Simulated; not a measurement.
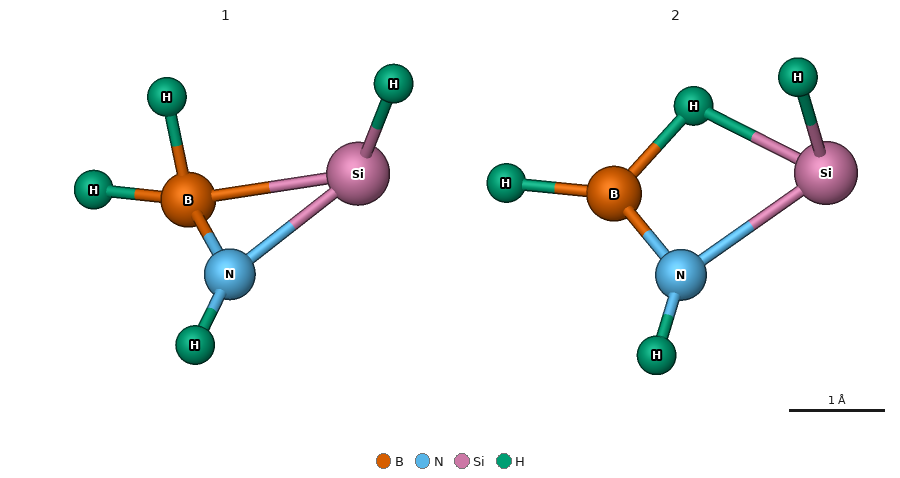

Two geometries of BSiNH$_{4}$, drawn at one scale. One is the start of a relaxation, the other its converged end. Style: ball-and-stick. Shown at a tilt.

Method: RKS PBE-D4/def2-SVP. (force threshold 0.03 eV/Å; at most 250 steps)

**Which geometry has the lower energy?**

Structure 2 is the relaxed one. An H atom moves most after the best rigid fit: 0.99 Å. By element the largest moves are H 0.99 Å, B 0.32 Å, Si 0.19 Å, N 0.07 Å. Among the contacts that change: B–Si 1.929 → 2.303 Å, H–Si 2.197 → 1.832 Å, B–H 1.150 → 1.319 Å, N–Si 1.756 → 1.883 Å. Bond angles that change, for instance: H–B–H 84.3° → 114.9°, N–Si–H 115.1° → 96.5°, B–N–Si 74.9° → 89.0°. Among other motions, torsion angles change about N–Si by about 30°. Over 10 geometry steps the energy falls by 265.1 kJ/mol. Largest force component: 2.9 eV/Å at the start, 0.01 eV/Å at the end.

Cost: the run behind this (7 atoms in its input) took 11 s of wall time on 2 threads of Arm Neoverse V1. Launch command: `dft run in.yaml --threads 2 --pin off --events-out ev --progress --plain --max-ram 4352MiB`. The host was shared, and the program was a development build.
